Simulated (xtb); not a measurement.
# GFN1-xTB run of C2H7BN2 (SMILES C=CB(N)N)

Aim: the vertical singlet–triplet gap of C2H7BN2 at GFN1-xTB, from 2 runs. 

The results are computed with xtb 6.7.1.

16 further runs of the same task are left out: 16 set aside as unsound or not needed.

## Step 1: Starting point

The species is C2H7BN2 (12 atoms), meant as a singlet with charge 0. SMILES: `C=CB(N)N`. The shape is that of a GFN2-xTB optimisation.

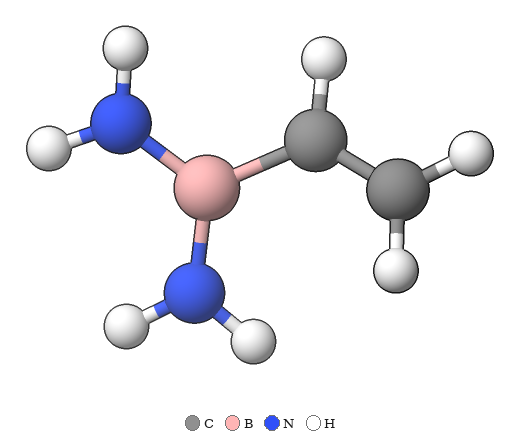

Viewed from a chosen angle; carbon grey, boron pink, nitrogen blue, hydrogen white.

## Step 2: Energy and forces at GFN1-xTB

in.coord

```
$coord angs
    -1.9717100    -0.2648000     0.3418800  C
    -0.7685400     0.0761000     0.7825000  C
     0.5570200     0.0773800    -0.0626100  B
     1.6320800     0.8821500     0.3559300  N
     0.6836800    -0.7172200    -1.2130400  N
    -2.8568300    -0.2353200     0.9609300  H
    -2.1333300    -0.5836300    -0.6764700  H
    -0.6949300     0.4010300     1.8164200  H
     2.4997600     0.9546600    -0.1451900  H
     1.5844000     1.4860600     1.1549800  H
    -0.0440200    -1.3270400    -1.5354800  H
     1.5124000    -0.7493800    -1.7798500  H
$end
```

Run with:

```sh
xtb in.coord --grad --gfn 1 | tee xtb.out
```

The program printed:

```text
* xtb version 6.7.1
[...]
          :  # basis functions                  34          :
[...]
          :  # electrons                        28          :
[...]
          :  Hamiltonian                  GFN1-xTB          :
[...]
          :  net charge                          0          :
          :  unpaired electrons                  0          :
[...]
   *** convergence criteria satisfied after 10 iterations ***
[...]
         ::                     SUMMARY                     ::
         :::::::::::::::::::::::::::::::::::::::::::::::::::::
         :: total energy             -15.869999470466 Eh    ::
         :: gradient norm              0.021511402259 Eh/a0 ::
         :: HOMO-LUMO gap              4.043714037415 eV    ::
         ::.................................................::
         :: SCC energy               -16.110088581363 Eh    ::
         :: -> electrostatic           0.033776495485 Eh    ::
         :: repulsion energy           0.243743631064 Eh    ::
         :: dispersion energy         -0.003654520167 Eh    ::
         :: halogen bond corr.         0.000000000000 Eh    ::
         :: add. restraining           0.000000000000 Eh    ::
         :: total charge               0.000000000000 e     ::
         :::::::::::::::::::::::::::::::::::::::::::::::::::::
[...]
        14        2.0000           -0.3911910             -10.6448 (HOMO)
        15                         -0.2425872              -6.6011 (LUMO)
[...]
     #   Z sym  total        # sym  WBO       # sym  WBO       # sym  WBO
 ---------------------------------------------------------------------------
     1   6 C    3.998 --     2 C    1.968     6 H    0.980     7 H    0.980
     2   6 C    3.968 --     1 C    1.968     3 B    0.991     8 H    0.974
     3   5 B    3.468 --     5 N    1.205     4 N    1.201     2 C    0.991
     4   7 N    3.179 --     3 B    1.201    10 H    0.937     9 H    0.937
     5   7 N    3.182 --     3 B    1.205    12 H    0.936    11 H    0.936
     6   1 H    1.008 --     1 C    0.980
     7   1 H    1.006 --     1 C    0.980
     8   1 H    1.005 --     2 C    0.974
     9   1 H    0.960 --     4 N    0.937
    10   1 H    0.964 --     4 N    0.937
    11   1 H    0.963 --     5 N    0.936
    12   1 H    0.960 --     5 N    0.936
 ---------------------------------------------------------------------------
[...]
          | TOTAL ENERGY              -15.869999470466 Eh   |
          | GRADIENT NORM               0.021511402259 Eh/α |
          | HOMO-LUMO GAP               4.043714037415 eV   |
           -------------------------------------------------
[...]
```

Standard error:

```text
normal termination of xtb
```

Run time: 0.042 s. Hardware: 1 thread of Intel Xeon Platinum 8259CL at 2.50GHz (Skylake/Cascade Lake), shared host.

## Step 3: The triplet

coord

```
$coord
     -3.725991897186     -0.500399477801      0.646059567487  c
     -1.452330115820      0.143808158084      1.478710692520  c
      1.052615245939      0.146227007524     -0.118315752663  b
      3.084184213479      1.667021900839      0.672610219538  n
      1.291967956884     -1.355349371104     -2.292313378216  n
     -5.398626284615     -0.444690351647      1.815894524937  h
     -4.031409433448     -1.102900858115     -1.278343031526  h
     -1.313227375786      0.757836867759      3.432536327293  h
      4.723861777295      1.804045942135     -0.274369336034  h
      2.994082071857      2.808246404761      2.182595879420  h
     -0.083185744006     -2.507742156423     -2.901636669840  h
      2.858021790884     -1.416122963272     -3.363429042915  h
$end
```

Run with:

```sh
xtb coord --gfn 1 -u 2 --grad --json | tee out.txt
```

The program printed:

```text
* xtb version 6.7.1
[...]
          :  # basis functions                  34          :
[...]
          :  # electrons                        28          :
[...]
          :  Hamiltonian                  GFN1-xTB          :
[...]
          :  net charge                          0          :
          :  unpaired electrons                  2          :
[...]
   *** convergence criteria satisfied after 18 iterations ***
[...]
         ::                     SUMMARY                     ::
         :::::::::::::::::::::::::::::::::::::::::::::::::::::
         :: total energy             -15.696841202422 Eh    ::
         :: gradient norm              0.255756402429 Eh/a0 ::
         :: HOMO-LUMO gap              2.880037476910 eV    ::
         ::.................................................::
         :: SCC energy               -15.936930313313 Eh    ::
         :: -> electrostatic           0.028644666377 Eh    ::
         :: repulsion energy           0.243743631058 Eh    ::
         :: dispersion energy         -0.003654520167 Eh    ::
         :: halogen bond corr.         0.000000000000 Eh    ::
         :: add. restraining           0.000000000000 Eh    ::
         :: total charge               0.000000000000 e     ::
         :::::::::::::::::::::::::::::::::::::::::::::::::::::
[...]
        15        1.0000           -0.2294624              -6.2440 (HOMO)
        16                         -0.1236229              -3.3640 (LUMO)
[...]
     #   Z sym  total        # sym  WBO       # sym  WBO       # sym  WBO
 ---------------------------------------------------------------------------
     1   6 c    3.206 --     2 c    1.117     6 h    0.980     7 h    0.979
     2   6 c    3.435 --     3 b    1.213     1 c    1.117     8 h    0.974
     3   5 b    3.495 --     2 c    1.213     5 n    1.068     4 n    1.063
     4   7 n    3.017 --     3 b    1.063     9 h    0.936    10 h    0.934
     5   7 n    3.028 --     3 b    1.068    12 h    0.936    11 h    0.931
     6   1 h    1.008 --     1 c    0.980
     7   1 h    1.006 --     1 c    0.979
     8   1 h    1.005 --     2 c    0.974
     9   1 h    0.959 --     4 n    0.936
    10   1 h    0.964 --     4 n    0.934
    11   1 h    0.961 --     5 n    0.931
    12   1 h    0.959 --     5 n    0.936
 ---------------------------------------------------------------------------
[...]
          | TOTAL ENERGY              -15.696841202422 Eh   |
          | GRADIENT NORM               0.255756402429 Eh/α |
          | HOMO-LUMO GAP               2.880037476910 eV   |
           -------------------------------------------------
[...]
```

Standard error:

```text
normal termination of xtb
```

Run time: 0.046 s. Hardware: 1 thread of Intel Xeon Platinum 8259CL at 2.50GHz (Skylake/Cascade Lake), shared host.

## Step 4: What came out

At GFN1-xTB:

| quantity | value |
| --- | --- |
| singlet: total energy | -15.87000 Eh |
| singlet: dipole moment | 1.71 D |
| singlet: HOMO energy | -10.64 eV |
| singlet: LUMO energy | -6.60 eV |
| singlet: HOMO–LUMO gap | 4.04 eV |
| singlet: dispersion energy | -9.59 kJ/mol |
| singlet: largest force on an atom | 0.682 eV/Å |
| triplet: total energy | -15.69684 Eh |
| triplet: dipole moment | 3.46 D |
| triplet: HOMO energy (partly filled) | -6.24 eV |
| triplet: LUMO energy | -3.36 eV |
| triplet: dispersion energy | -9.59 kJ/mol |
| triplet: largest force on an atom | 9.206 eV/Å |
| vertical energy of the triplet above the singlet | 4.712 eV |

**Reading.** The method runs without spin polarisation, so open shells lack the exchange term that lowers high spin: such gaps come out too high and can have the wrong sign. The largest force (singlet) is 0.68 eV/Å: the shape isn't a stationary point for this species at this level. At this shape the triplet lies 4.71 eV (455 kJ/mol) above the singlet. Mulliken charges (triplet) run from -0.44 on N4 to +0.27 on B3.
